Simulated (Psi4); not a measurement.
ZnF₂, SMILES [F][Zn][F], singlet, geometry in Å:

```xyz
3

F      0.0000     0.0000    -1.7439
Zn     0.0000     0.0000     0.0000
F      0.0000     0.0000     1.7439
```

Unscaled harmonic wavenumbers and double-harmonic intensities, M06-2X/cc-pVDZ, Psi4 1.11, at a geometry relaxed at this level, isolated molecule. Modes within 2 cm⁻¹ of each other count as one line, with their intensities summed. Lorentzian lines of 5 cm⁻¹ full width. Close modes add up in the curve.

Question: Predict the infrared spectrum.

Answer: The most intense lines lie at 129.4 cm⁻¹ (88.5 km/mol) and 787.7 cm⁻¹ (88.2 km/mol). It has no imaginary mode, so it is a minimum.

| cm⁻¹ | km/mol |
| --- | --- |
| 129.4 (×2) | 88.5 |
| 625.1 | 0.0 |
| 787.7 | 88.2 |

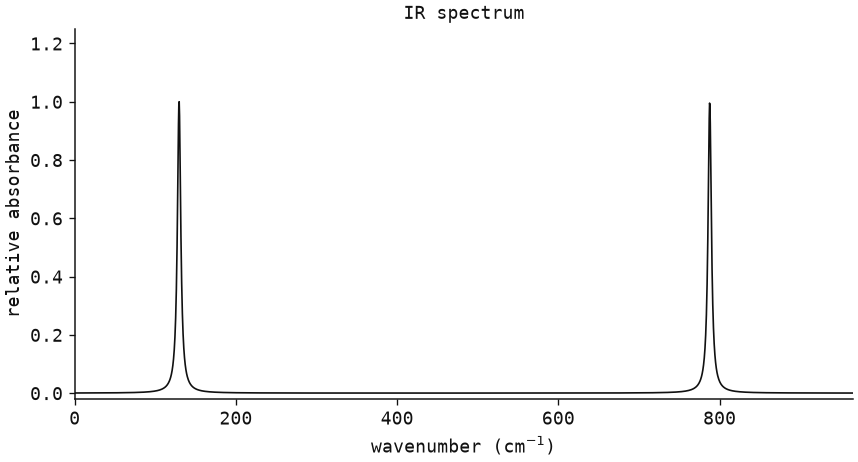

Note: double-zeta basis.

Run time: the Psi4 run behind this (3 atoms in its input) took 1.8 min of wall time on one thread of Intel Xeon Platinum 8488C (Sapphire Rapids). The host was shared, so the time is rough.
